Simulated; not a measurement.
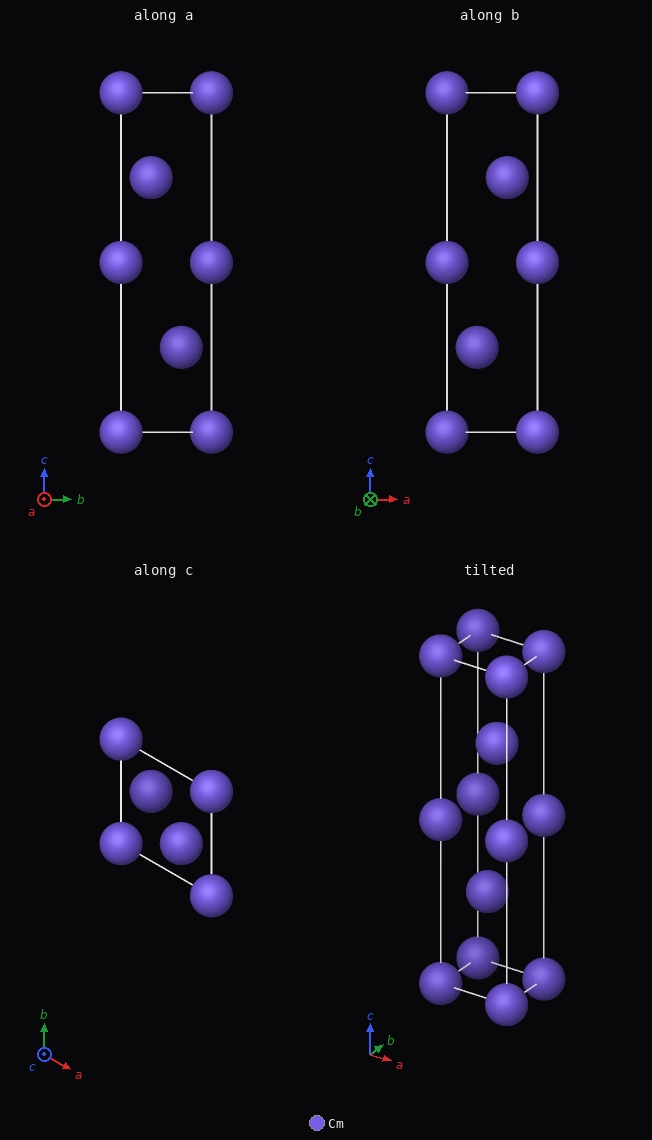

Spheres-only drawing of the structure, looking along the a axis, along the b axis, along the c axis and slightly off an axis. Atoms at the boundary of the conventional unit cell (the box) are drawn once for each face, edge or corner they touch.

Lattice parameters: a = 3.521 Å, b = 3.521 Å, c = 11.445 Å, α = 90.00°, β = 90.00°, γ = 120.00°.

Question: Set out the cell and atoms as a table of Wyckoff sites.

Answer: Space group P6_3/mmc (No. 194).
```tsv
atom	site	x	y	z
Cm	2a	0.0000	0.0000	0.0000
Cm	2c	0.3333	0.6667	0.2500
```

The starting point was a structure type known for this element. It was relaxed at fixed volume with the program, DFT PBE, spin-orbit coupling, plane waves, PAW.

A run of the PBE fixed-volume relaxation with spin-orbit coupling behind this (4 atoms in its input) took 48 s (wall time) on 16 threads of AMD EPYC 9R45 (Zen 5). The host was shared with other jobs. The program was a development build.
